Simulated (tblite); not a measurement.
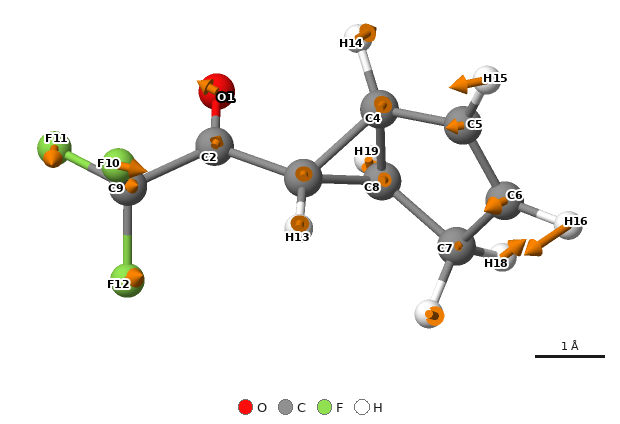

This is a relaxation of C$_{8}$H$_{7}$F$_{3}$O. The starting structure is drawn; orange arrows show the displacements, magnified 2 times. The two geometries are superimposed by the best rigid fit.

A ball-and-stick model, seen at a tilt.

All numbers below come from tblite 0.8.0, GFN2-xTB geometry optimisation, gas phase. 

Question: Which element moves most?

Answer: Hydrogen: up to 0.47 Å, against 0.32 Å for fluorine.

Question: What did the optimiser do to the structure, and how much energy did it gain?

Answer: Over 79 geometry steps the energy falls by 60.9 kJ/mol. An H atom moves most after the best rigid fit: 0.47 Å. Largest moves by element: H 0.47 Å, F 0.32 Å, C 0.23 Å, O 0.18 Å. Near-neighbour distances that change, for instance: C–C 1.489 → 1.557 Å, C–C 1.507 → 1.452 Å, C–F 1.380 → 1.328 Å, C–C 1.497 → 1.542 Å. Among the angles between lasting bonds that change: C–C–C 121.6° → 112.8°, O–C–C 119.3° → 127.2°, F–C–F 112.7° → 106.4°. The run took 0.57 s on 2 threads of AMD EPYC 9R14 (shared host).
